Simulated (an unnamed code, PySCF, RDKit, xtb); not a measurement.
# Solving CH4MgSi, step by step

Given the formula CH4MgSi and nothing else, which arrangement of the atoms is the most stable in the gas at 298.15 K, and what are its properties?

Plan: many cheap relaxations first (GFN2-xTB), then density-functional screening, relaxation at r2SCAN-D4/def2-TZVP, vibrations and a final energy. The numbers are computed, not measured.

7 further runs of the same task are left out: 7 set aside as unsound or not needed.

## Step 1: Possible bonding patterns

A program enumerates the bonding patterns with one Lewis structure each (two rings at most, one unusual centre or charged pair), with their diastereomers. O–O, O–halogen and N–halogen bonds and N–N–N chains are not drawn. That gives 17 candidates.

c032 [CH3][Mg][SiH]; c054 [CH][SiH2][MgH]; c065 [CH][SiH2][MgH] (triplet); c077 [CH2]1[MgH-][SiH+]1; c089 C=[SiH][MgH]; c094 [CH3][Mg][SiH] (triplet); c249 [CH2]1[Mg][SiH2]1; c341 [CH][Mg][SiH3] (triplet); c372 C[Si][MgH] (triplet); c374 C[Si][MgH]; c433 [MgH][CH]=[SiH2]; c523 [MgH][C][SiH3] (triplet); c659 [MgH][CH2][SiH]; c669 [MgH][CH2][SiH] (triplet); c719 [CH][Mg][SiH3]; c722 C=[Si+][MgH2-]; c850 [MgH][C][SiH3].

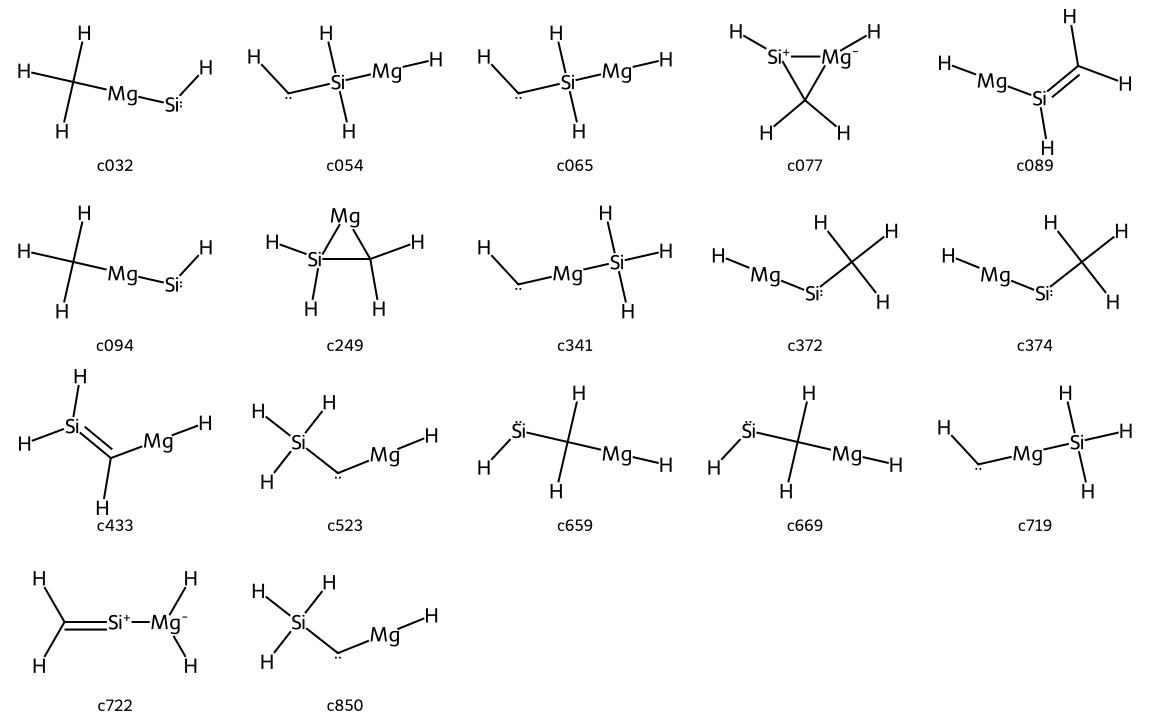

Structural formulas of the candidates.

Candidates are built by distance geometry, with a force field where one applies, in up to four conformers (letters a to d). 6 starts with atoms placed at random are added, to find patterns that the rules miss.

## Step 2: First filter: tight binding

All 23 starts are relaxed the same way. One of them, c781 (atoms placed at random), in full:

Input file start.xyz:

```xyz
7
c781
C     -1.089440     1.255730     0.529540
Mg     1.204210     0.234560    -0.147270
Si    -0.709530    -1.081240    -0.665590
H      0.722890    -1.723240     1.099940
H     -2.248700     0.037220    -0.083460
H     -0.129350     1.910730     0.868730
H      1.008180     0.348150    -1.975430
```

Launch:

```console
xtb start.xyz --gfn 2 --opt
```

The program printed, shortened:

```text
* xtb version 6.7.1
[...]
          :  # basis functions                  28          :
[...]
          :  # electrons                        14          :
[...]
          :  Hamiltonian                  GFN2-xTB          :
[...]
          :  net charge                          0          :
          :  unpaired electrons                  0          :
[...]
   *** convergence criteria satisfied after 28 iterations ***
[...]
   *** GEOMETRY OPTIMIZATION CONVERGED AFTER 55 ITERATIONS ***
[...]
   *** convergence criteria satisfied after 3 iterations ***
[...]
         ::                     SUMMARY                     ::
         :::::::::::::::::::::::::::::::::::::::::::::::::::::
         :: total energy              -6.322574055876 Eh    ::
         :: gradient norm              0.000645522676 Eh/a0 ::
         :: HOMO-LUMO gap              2.346264908065 eV    ::
         ::.................................................::
         :: SCC energy                -6.397358561040 Eh    ::
         :: -> isotropic ES            0.050909846224 Eh    ::
         :: -> anisotropic ES          0.002470808375 Eh    ::
         :: -> anisotropic XC         -0.031026299113 Eh    ::
         :: -> dispersion             -0.005136587906 Eh    ::
         :: repulsion energy           0.074784505164 Eh    ::
         :: add. restraining           0.000000000000 Eh    ::
         :: total charge               0.000000000000 e     ::
         :::::::::::::::::::::::::::::::::::::::::::::::::::::
[...]
         7        2.0000           -0.3345928              -9.1047 (HOMO)
         8                         -0.2483692              -6.7585 (LUMO)
[...]
          | TOTAL ENERGY               -6.322574055876 Eh   |
          | GRADIENT NORM               0.000645522676 Eh/α |
          | HOMO-LUMO GAP               2.346264908065 eV   |
           -------------------------------------------------
[...]
```

## Step 3: The minima found

23 of the 23 relaxations converged; 3 ended on a minimum already found. 20 distinct structures remain:

```csv
label,start,SMILES after,spin,energy (kcal/mol),note
c722a,drawn,[CH2][Si][MgH2] ‡,singlet,0.0,
c519,random,[CH2][Si][MgH2] ‡,singlet,0.0,
c374a,drawn,C[Si][MgH],singlet,3.2,
c350,random and drawn,[CH2]1[MgH][SiH]1 ‡,singlet,10.5,
c089a,drawn,C=[SiH][MgH],singlet,11.5,
c372a,drawn,C[Si][MgH],triplet,25.8,
c433a,drawn,[MgH][CH]=[SiH2],singlet,26.7,
c054a,drawn,[MgH][CH]=[SiH2],singlet,26.7,bonds changed
c249a,drawn,[CH2][SiH2][Mg] ‡,singlet,26.9,bonds changed
c032a,drawn,[CH3][Mg][SiH],singlet,30.2,
c973,random,[Mg][CH][SiH3] ‡,singlet,35.6,
c781,random,[CH][SiH][MgH2] ‡,singlet,40.3,
c986,random,[CH2][Si][Mg].[H][H] ‡,singlet,40.5,loosely bound
c425,random,[CH]1[MgH][Si]1.[H][H] ‡,singlet,47.4,fell apart
c094a,drawn,[CH3][Mg][SiH],triplet,47.7,
c669a,drawn,[MgH][CH2][SiH],triplet,63.1,
c065a,drawn,[CH]1[MgH][SiH2]1,triplet,72.0,bonds changed
c523a,drawn,[MgH][C][SiH3],triplet,84.4,
c719a,drawn,[CH][Mg][SiH3],singlet,103.8,
c341a,drawn,[CH][Mg][SiH3],triplet,105.5,
```

‡ marks the bonded skeleton alone, with all bonds drawn single: no Lewis structure was assigned that passes a check against the bond lengths.

GFN2-xTB has no spin polarisation, so it can't rank spin states and is rough for open shells.

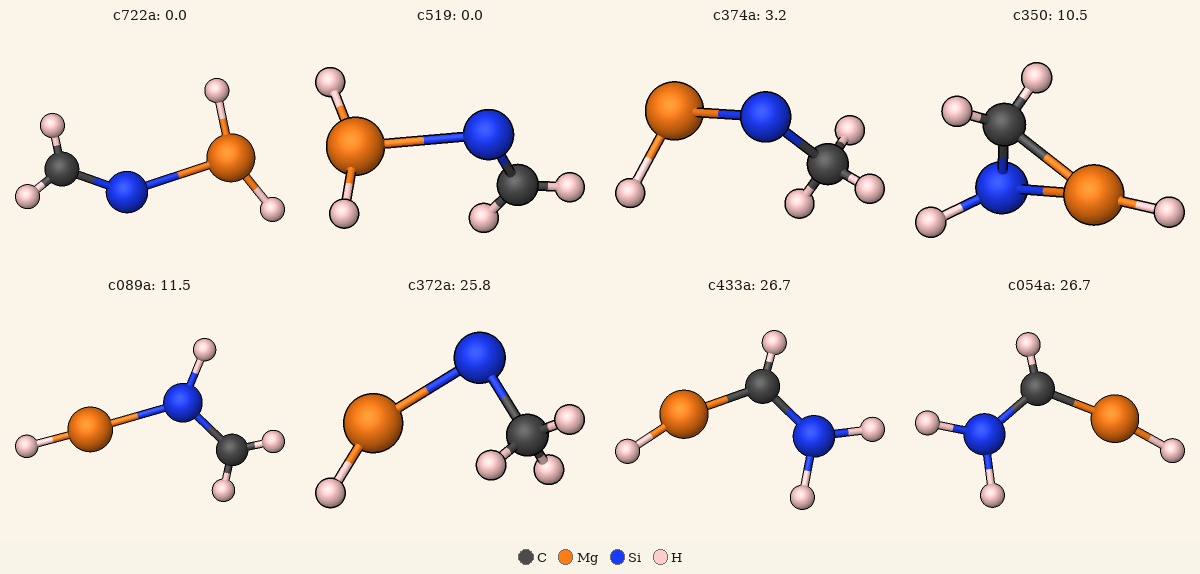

The 8 lowest minima that did not fall apart, with their GFN2-xTB energies in kcal/mol.

## Step 4: Second filter: single points

A choice of the minima (the low ones first, few conformers of a pattern, up to a cap) and the lowest that fell apart get a single point at r2SCAN-D4/def2-SVP on the tight-binding geometry, and one at HF/STO-3G for comparison. The lowest singlets are also tried as triplets at the same geometry (label ending in t). The first, c722a:

Input file input.yaml:

```yaml
crystal:
  periodic: [false, false, false]
  atoms:
    - symbol: C
      position_ang: [-1.478857, 2.974177, -3.466878]
    - symbol: Mg
      position_ang: [-1.055018, 0.053797, -0.393936]
    - symbol: Si
      position_ang: [-1.938543, 1.976461, -2.086880]
    - symbol: H
      position_ang: [-0.532579, 2.866911, -3.981085]
    - symbol: H
      position_ang: [-2.105965, 3.748441, -3.885493]
    - symbol: H
      position_ang: [-2.105550, -0.256172, 0.812323]
    - symbol: H
      position_ang: [0.377366, -0.178184, -1.198974]
basis:
  gaussian: {orbitals: def2-SVP}
hamiltonian: {xc: r2scan, dispersion: d4}
scf: {lower_state_search: "off"}
```

Launch:

```console
dft run input.yaml --threads 2 --pin off --max-ram 4350MiB --events-out events.jsonl --progress --plain --runs-dir runs
```

The program printed, shortened:

```text
Warning: RAYON_NUM_THREADS=2 ignored (pool sized by the plan → 2); use --threads N
Functional definition: r2SCAN
  name "r2SCAN"
[...]
765 factors; their error is unknown
[...]
mean field -14412.95998407 eV, -529.6665099593 hartree, gradient 5.9e-6 eV, S^2 0.000000; 0 other end points of the search recorded, 0 dependent functions left out
reference -14412.95999869 eV, -529.6665104967 hartree; 18, 18 occupied and 52, 52 virtual orbitals, 765 factors
Total energy: -14412.99177871 eV, -529.6676783910 hartree
Checks for a lower state left out: stability, starts, cluster_reference, orbital_swaps, neighbouring_geometries, increment
```

Wall time 1.8 s (2 threads of Intel Xeon at 2.50GHz (Skylake/Cascade Lake), shared host).

Relative energies in kcal/mol, each column from its lowest structure that stays in one piece:

```csv
label,SMILES,spin,GFN2-xTB,HF/STO-3G,r2SCAN-D4/def2-SVP
c089a,C=[SiH][MgH],singlet,11.5,8.8,0.0
c054a,[MgH][CH]=[SiH2],singlet,26.7,19.6,5.4
c433a,[MgH][CH]=[SiH2],singlet,26.7,20.4,5.8
c350,[CH2]1[MgH][SiH]1 ‡,singlet,10.5,0.0,6.2
c094a,[CH3][Mg][SiH],triplet,47.7,4.9,14.1
c372a,C[Si][MgH],triplet,25.8,9.8,15.6
c374a,C[Si][MgH],singlet,3.2,37.6,28.8
c249a,[CH2][SiH2][Mg] ‡,singlet,26.9,76.2,31.3
c425,[CH]1[MgH][Si]1.[H][H] ‡,singlet,47.4,74.5,42.8
c089at,C=[SiH][MgH],triplet,–,–,43.0
c722a,[CH2][Si][MgH2] ‡,singlet,0.0,54.0,43.9
c519,[CH2][Si][MgH2] ‡,singlet,0.0,63.4,54.3
c054at,[MgH][CH]=[SiH2],triplet,–,–,60.0
```

‡ marks the bonded skeleton alone, with all bonds drawn single: no Lewis structure was assigned that passes a check against the bond lengths.

## Step 5: Refinement at r2SCAN-D4/def2-TZVP

6 candidates are relaxed at r2SCAN-D4/def2-TZVP (chosen among the lowest in one piece, with other spins of them). The first, c089a:

Input file input.yaml:

```yaml
crystal:
  periodic: [false, false, false]
  atoms:
    - {symbol: C, position_ang: [-1.257441, 2.902957, -1.221944]}
    - {symbol: Mg, position_ang: [-1.153134, 0.198106, -3.713854]}
    - {symbol: Si, position_ang: [-1.345887, 1.154697, -1.431474]}
    - {symbol: H, position_ang: [-1.122541, 3.578518, -2.056588]}
    - {symbol: H, position_ang: [-1.326597, 3.395423, -0.263489]}
    - {symbol: H, position_ang: [-1.529798, 0.431463, -0.129501]}
    - {symbol: H, position_ang: [-1.016187, -0.487620, -5.254380]}
basis:
  gaussian:
    orbitals: def2-TZVP
total_charge: 0
hamiltonian:
  xc: r2scan
  dispersion: d4
scf:
  lower_state_search: off
relax:
  f_tol: 0.003
```

Launch:

```console
dft run input.yaml --threads 2 --pin off --max-ram 4350MiB --events-out events.jsonl --progress --plain --runs-dir runs
```

The program printed, shortened:

```text
Warning: RAYON_NUM_THREADS=2 ignored (pool sized by the plan → 2); use --threads N
[...]
[... 2 set-up lines as earlier in the session ...]
[...]
896 factors; their error is unknown
[...]
mean field -14420.72114641 eV, -529.9517274146 hartree, gradient 9.1e-6 eV, S^2 0.000000; 0 other end points of the search recorded, 0 dependent functions left out
[...]
reference -14420.72116244 eV, -529.9517280038 hartree; 18, 18 occupied and 106, 106 virtual orbitals, 896 factors
[...]
Atom 3 at    -1.122574     3.594994    -2.032129 Å, force    -0.000633    -0.000627     0.000405 eV/Å
Atom 4 at    -1.334480     3.395326    -0.232790 Å, force    -0.001076     0.000557     0.001604 eV/Å
Atom 5 at    -1.529438     0.453105    -0.139626 Å, force     0.000189     0.000992    -0.000324 eV/Å
Atom 6 at    -1.017875    -0.523204    -5.300875 Å, force     0.000139     0.000322    -0.000291 eV/Å
Dipole moment:     0.002124    -0.154405    -0.103970 e Å
Checks for a lower state left out: stability, starts, cluster_reference, orbital_swaps, neighbouring_geometries, increment
```

Run time: 29 s. Hardware: 2 threads of Intel Xeon at 2.50GHz (Skylake/Cascade Lake), shared host.

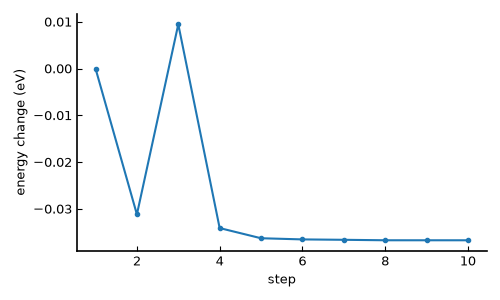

Energy along the run, all evaluated steps.

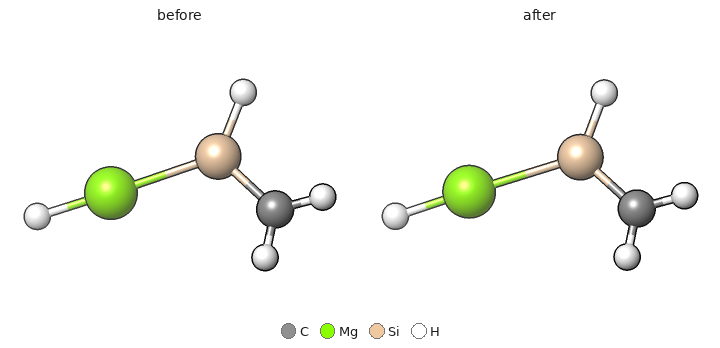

Before and after, at one scale.

After the run. Bond lengths: C1–Si3 1.728 Å, Mg2–Si3 2.553 Å, C1–H4 1.086 Å, C1–H5 1.086 Å, Si3–H6 1.496 Å, Mg2–H7 1.702 Å. Angles: C1–Si3–Mg2 121.4°, C1–Si3–H6 112.9°, Mg2–Si3–H6 125.7°, Si3–C1–H4 122.2°, Si3–C1–H5 123.7°, Si3–Mg2–H7 178.9°, H4–C1–H5 114.1°.

## Step 6: The relaxed candidates

```csv
label,spin,r2SCAN-D4/def2-SVP (kcal/mol),"r2SCAN-D4/def2-TZVP, relaxed (kcal/mol)",time,note
c089a,singlet,0.0,0.0,29 s,
c350,singlet,6.2,1.3,61 s,
c433a,singlet,5.8,4.8,36 s,same minimum as c054a
c054a,singlet,5.4,4.8,37 s,
c094a,triplet,14.1,6.2,1.8 min,
c372a,triplet,15.6,6.5,4.8 min,
```

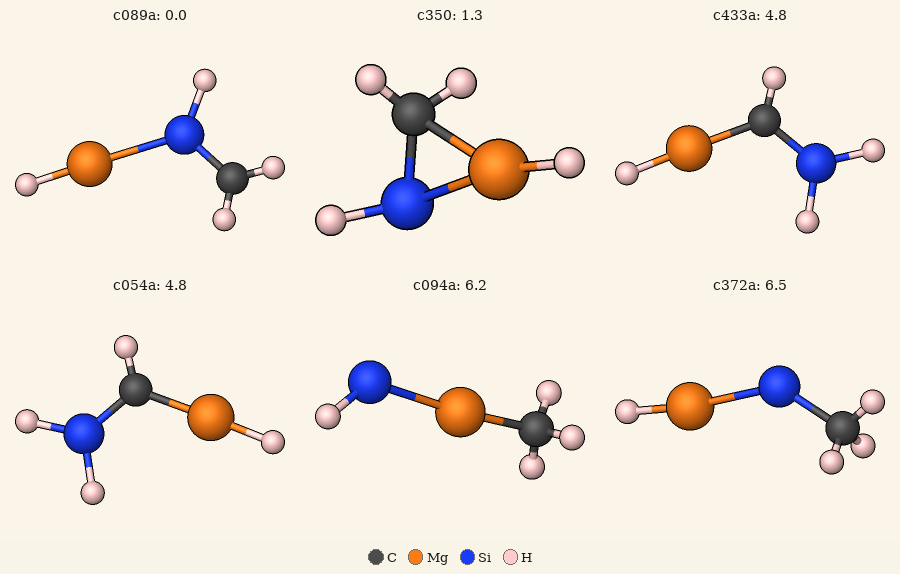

The relaxed structures, with energies at r2SCAN-D4/def2-TZVP in kcal/mol.

## Step 7: Vibrations and thermal terms

The lowest few in one piece go on as finalists (c372a drops out). Harmonic vibrations at r2SCAN-D4/def2-TZVP test each finalist and give the zero-point energy and the thermal terms. The first, c089a:

Input file input.yaml:

```yaml
crystal:
  periodic: [false, false, false]
  atoms:
    - {symbol: C, position_ang: [-1.257978, 2.909238, -1.201199]}
    - {symbol: Mg, position_ang: [-1.148852, 0.146479, -3.741629]}
    - {symbol: Si, position_ang: [-1.340387, 1.197607, -1.422981]}
    - {symbol: H, position_ang: [-1.122574, 3.594994, -2.032129]}
    - {symbol: H, position_ang: [-1.334480, 3.395326, -0.232790]}
    - {symbol: H, position_ang: [-1.529438, 0.453105, -0.139626]}
    - {symbol: H, position_ang: [-1.017875, -0.523204, -5.300875]}
basis:
  gaussian: {orbitals: def2-TZVP}
hamiltonian: {xc: r2scan, dispersion: d4}
scf: {lower_state_search: off}
phonons: {}
```

Launch:

```console
dft run input.yaml --threads 2 --pin off --max-ram 4350MiB --events-out events.jsonl --progress --plain --runs-dir runs
```

The program printed, shortened:

```text
Warning: RAYON_NUM_THREADS=2 ignored (pool sized by the plan → 2); use --threads N
[... 2 set-up lines as earlier in the session ...]
[...]
896 factors; their error is unknown
[...]
mean field -14420.75807241 eV, -529.9530844202 hartree, gradient 6.8e-6 eV, S^2 0.000000; 0 other end points of the search recorded, 0 dependent functions left out
[...]
reference -14420.75808860 eV, -529.9530850152 hartree; 18, 18 occupied and 106, 106 virtual orbitals, 896 factors
[...]
Atom 5 at    -1.529438     0.453105    -0.139626 Å, force     0.000188     0.000992    -0.000322 eV/Å
Atom 6 at    -1.017875    -0.523204    -5.300875 Å, force     0.000139     0.000322    -0.000292 eV/Å
Dipole moment:     0.002124    -0.154405    -0.103970 e Å
Vibrations: 114.32 206.64 305.60 310.25 352.71 611.33 717.84 782.68 858.53 937.66 1398.17 1628.24 2158.71 3123.64 3209.62 cm⁻¹, zero-point energy 1.036257 eV
Checks for a lower state left out: stability, starts, cluster_reference, orbital_swaps, neighbouring_geometries, increment
```

Wall time 2.6 min (2 threads of Intel Xeon at 2.50GHz (Skylake/Cascade Lake), shared host).

## Step 8: c094a is a saddle point: moving off it

The lowest mode of c094a is imaginary, 26i cm⁻¹. The structure is pushed 0.25 Å along it and relaxed again.

Input file input.yaml:

```yaml
crystal:
  periodic: [false, false, false]
  atoms:
    - {symbol: C, position_ang: [-2.559215, 1.037882, -1.294647]}
    - {symbol: Mg, position_ang: [-0.827647, 1.805963, -2.127031]}
    - {symbol: Si, position_ang: [1.311738, 2.868973, -2.938678]}
    - {symbol: H, position_ang: [-3.446634, 1.617519, -1.611681]}
    - {symbol: H, position_ang: [-2.535515, 1.064186, -0.206523]}
    - {symbol: H, position_ang: [-2.736979, 0.015798, -1.598405]}
    - {symbol: H, position_ang: [2.102954, 2.606354, -4.217813]}
basis:
  gaussian: {orbitals: def2-TZVP}
magnetization: {spin_polarized: true, initial_magnetization: 2}
hamiltonian: {xc: {name: r2SCAN}, dispersion: d4}
relax: {f_tol: 0.003}
```

Launch:

```console
dft run input.yaml --threads 2 --pin off --max-ram 4350MiB --events-out events.jsonl --progress --plain --runs-dir runs
```

The program printed, shortened:

```text
Warning: RAYON_NUM_THREADS=2 ignored (pool sized by the plan → 2); use --threads N
[...]
[... 2 set-up lines as earlier in the session ...]
[...]
896 factors; their error is unknown
[...]
mean field -14420.48455159 eV, -529.9430327155 hartree, gradient 3.6e-5 eV, S^2 2.016887; 0 other end points of the search recorded, 0 dependent functions left out
[...]
reference -14420.48457007 eV, -529.9430333947 hartree; 19, 17 occupied and 105, 107 virtual orbitals, 896 factors
[...]
Atom 2 at     1.308753     2.858922    -2.952503 Å, force     0.000729    -0.000119    -0.000715 eV/Å
Atom 3 at    -3.444749     1.618904    -1.608011 Å, force    -0.000022    -0.000149     0.000242 eV/Å
Atom 4 at    -2.534642     1.065018    -0.205689 Å, force    -0.000063     0.000492     0.000400 eV/Å
Atom 5 at    -2.737015     0.006681    -1.597660 Å, force    -0.000336     0.000143    -0.000157 eV/Å
Atom 6 at     2.098738     2.613073    -4.203430 Å, force    -0.001112     0.000276     0.001645 eV/Å
Dipole moment:    -0.170249    -0.091291     0.055728 e Å
```

Run time: 44 s. Hardware: 2 threads of Intel Xeon at 2.50GHz (Skylake/Cascade Lake), shared host.

The energy changes by +0.00 kcal/mol.

## Step 9: Zero-point energy and free-energy terms

At 298.15 K and 1 atm, ideal gas, rigid rotor and harmonic oscillator:

```csv
label,SMILES,spin,point group,lowest mode (cm⁻¹),zero-point (kcal/mol),G − E (kcal/mol)
c089a,C=[SiH][MgH],singlet,Cs,114,23.9,6.1
c350,[CH2]1[MgH][SiH]1 ‡,singlet,C1,163,23.7,5.8
c054a,[MgH][CH]=[SiH2],singlet,Cs,101,22.1,4.4
c094a,[CH3][Mg][SiH],triplet,C1,26i,25.5,6.6
```

Chiral structures get −RT ln 2 for their mirror image.

‡ marks the bonded skeleton alone, with all bonds drawn single: no Lewis structure was assigned that passes a check against the bond lengths.

c094a keeps an imaginary mode, a small one that points to a nearly free motion; the harmonic terms are rough for it.

## Step 10: The final energy

Each finalist gets a single point at CCSD(T)/def2-TZVPP.

c089a, CCSD(T)/def2-TZVPP:

Input file input.yaml:

```yaml
crystal:
  periodic: [false, false, false]
  atoms:
    - symbol: C
      position_ang: [-1.257978, 2.909238, -1.201199]
    - symbol: Mg
      position_ang: [-1.148852, 0.146479, -3.741629]
    - symbol: Si
      position_ang: [-1.340387, 1.197607, -1.422981]
    - symbol: H
      position_ang: [-1.122574, 3.594994, -2.032129]
    - symbol: H
      position_ang: [-1.334480, 3.395326, -0.232790]
    - symbol: H
      position_ang: [-1.529438, 0.453105, -0.139626]
    - symbol: H
      position_ang: [-1.017875, -0.523204, -5.300875]
basis:
  gaussian:
    orbitals: def2-TZVPP
correlation:
  method: ccsd_t
  frozen_orbitals: {C: 1, H: 0, Si: 5, Mg: 1}
total_charge: 0
```

Launch:

```console
dft run input.yaml --threads 2 --pin off --max-ram 4350MiB --events-out events.jsonl --progress --plain --runs-dir runs
```

The program printed, shortened:

```text
Warning: RAYON_NUM_THREADS=2 ignored (pool sized by the plan → 2); use --threads N
Functional definition: HF
  name "HF"
[...]
1010 factors; integrals over basis functions are off by at most 1.4e-3 eV
[...]
mean field -14386.33280408 eV, -528.6879791434 hartree, gradient 1.5e-6 eV, S^2 0.000000; 0 other end points of the search recorded, 0 dependent functions left out; unrestricted orbitals would lower it
7 core orbitals not correlated: weight in the atoms' cores, before any rotation towards them, 1.000 or more for the frozen orbitals, at most 0.000 for the correlated occupied ones
reference -14386.33280408 eV, -528.6879791434 hartree; 11, 11 occupied and 143, 143 virtual orbitals, 1010 factors
second order -13.39190228 eV of doubles, -0.00000000 eV of singles
cycle   1  -14.04464799 eV  change   -6.5e-1 eV  update   8.9e-2
[...]
cycle  10  -14.49566760 eV  change    1.7e-5 eV  update   1.3e-5
perturbative correction -0.50897040 eV, -0.0187043174 hartree
Total energy: -14401.33744209 eV, -529.2393894196 hartree
```

It took 35 s on 2 threads of Intel Xeon at 2.50GHz (Skylake/Cascade Lake), shared host; peak memory 1.3 GiB.

[end of part 1 of 2]
